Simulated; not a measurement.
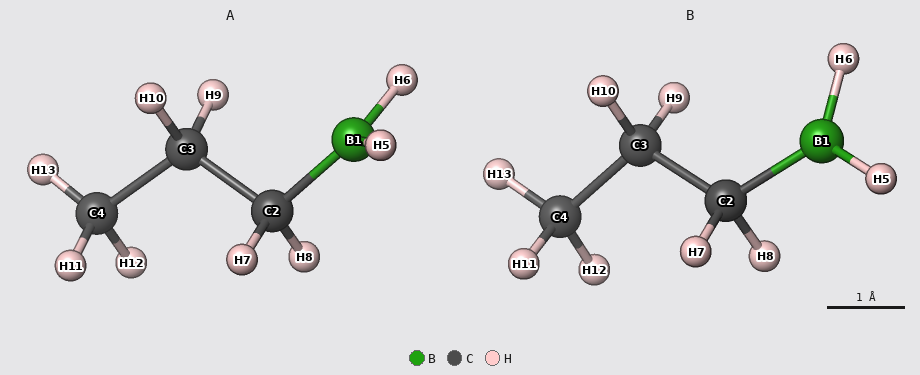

Two geometries of C$_{3}$H$_{9}$B (coarse preliminary run), drawn at one scale. One is the start of a relaxation, the other its converged end. A ball-and-stick model, seen at a tilt.

The calculation used RKS PBE-D4/def2-SVP. Set-up: force threshold 0.03 eV/Å; at most 200 steps.

Question: Which geometry has the lower energy?

Answer: Structure B is the relaxed one. The start comes from a force field. Over 10 geometry steps the energy falls by 0.553 eV. Largest force component: 5.5 eV/Å at the start, 0.022 eV/Å at the end. H5 moves most after the best rigid fit: 0.77 Å. By element the largest moves are H 0.77 Å, C 0.22 Å, B 0.11 Å. Among the contacts that change: C4–H13 1.008 → 1.109 Å, C2–H8 1.065 → 1.129 Å, C3–H9 1.161 → 1.112 Å, C4–H11 1.073 → 1.111 Å. Bond angles that change, for instance: B1–C2–H8 110.0° → 98.1°, B1–C2–C3 109.6° → 120.0°, H7–C2–H8 110.5° → 102.2°. Among other motions, groups turn about B1–C2 by about 40°.

The run behind this (13 atoms in its input) took 19 s of wall time on 2 threads of Arm Neoverse V2. Launch command: `dft run in.yaml --threads 2 --pin off --events-out ev --progress --plain --max-ram 4352MiB`. The host was shared, and the program was a development build.
